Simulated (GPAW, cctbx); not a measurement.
# Ba₃PbO: does the functional change the density? PBE, LDA and r²SCAN

Ba₃PbO (space group Pm3̄m, No. 221), a = 5.534 Å. The same cell was run with PBE, LDA and r²SCAN in GPAW, and the bars show how far three structure factors of the conventional cell lie from those by PBE. The geometry is the one relaxed with PBE. Core electrons are frozen as in free atoms, for r²SCAN as in those by PBE.

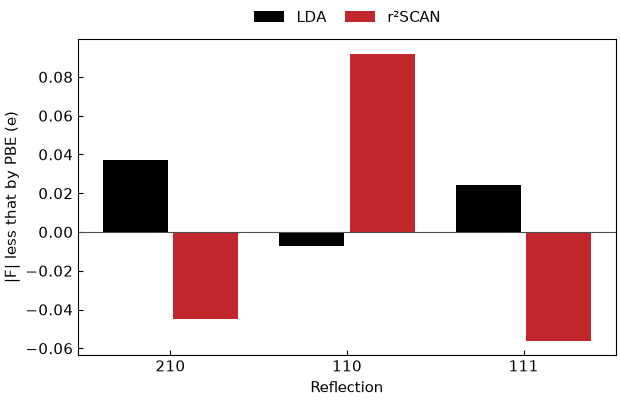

| functional | F(210) (e) | F(110) (e) | F(111) (e) |
| --- | --- | --- | --- |
| PBE | 18.803 | 33.351 | 208.629 |
| LDA | 18.840 | 33.344 | 208.653 |
| r²SCAN | 18.758 | 33.443 | 208.573 |

The largest difference is 0.092 e, by r²SCAN on 110. For comparison, bonding itself changes |F| of 110 by 0.500 e with PBE, so the choice of functional is a small correction to it. Whether Ba₃PbO takes this structure at room conditions isn't tested here.

Unless a measurement is named, the values are calculated.

Wall times of the underlying runs (Ba3PbO), on shared hosts:

| program | run | level | atoms | k-mesh | cutoff | hardware | runs | wall time |
| --- | --- | --- | --- | --- | --- | --- | --- | --- |
| GPAW | SCF and density | PBE | 5 | 4×4×4 | 550 eV | 4 MPI ranks of Intel Xeon 6975P-C (Granite Rapids) | 1 | 9.5 s |
| cctbx | structure factors | – | – | – | – | 1 thread of Intel Xeon 6975P-C (Granite Rapids) | 2 | 0.19 to 0.25 s each |
| GPAW | SCF and density | LDA | 5 | 4×4×4 | 550 eV | 4 MPI ranks of Intel Xeon 6975P-C (Granite Rapids) | 1 | 8.6 s |
| GPAW | SCF and density | r2SCAN | 5 | 4×4×4 | 550 eV | 4 MPI ranks of Intel Xeon 6975P-C (Granite Rapids) | 1 | 47 s |

Each time is that of one step. Some steps read the files of earlier runs, which need not all be listed here.
